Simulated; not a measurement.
# Counting the atoms in a cell of In₂O

In₂O in the orthorhombic space group Pccm; a = 5.617 Å, b = 7.128 Å and c = 6.416 Å. This is the relaxed structure, by PBEsol.

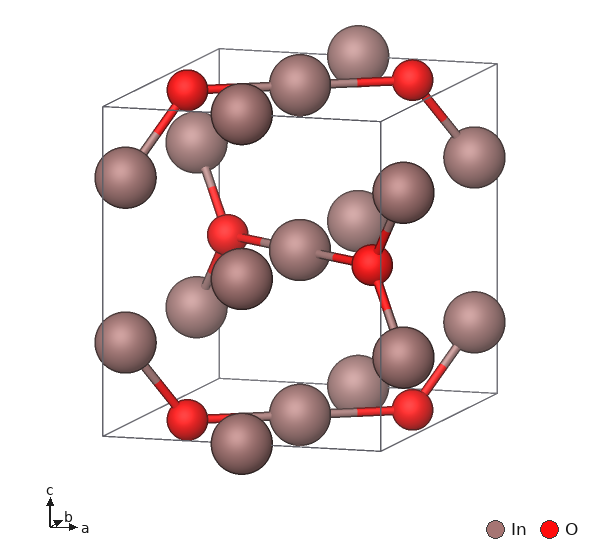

An atom on a face belongs half to this cell, one on an edge a quarter and one at a corner an eighth, since the neighbouring cells share it. That gives:

| element | place | drawn | share of each | atoms |
| --- | --- | --- | --- | --- |
| In | on an edge | 4 | 1/4 | 1 |
| In | on a face | 12 | 1/2 | 6 |
| In | inside | 1 | 1 | 1 |
| O | on a face | 4 | 1/2 | 2 |
| O | inside | 2 | 1 | 2 |

So the cell holds 8 In and 4 O, which is four formula units of In₂O.

Its volume is 256.94 Å³ and the atoms in it weigh 982.54 u, so the density is 982.54 × 1.6605 / 256.94 = 6.35 g/cm³.

This arrangement was built for the calculation; it isn't taken from a measured crystal.

The run (cell relaxation, PBEsol, In2O, 12 atoms, k-mesh 8×6×6, cutoff 420 eV) took 2.9 min on 8 threads of Intel Xeon Platinum 8488C (Sapphire Rapids), shared host.
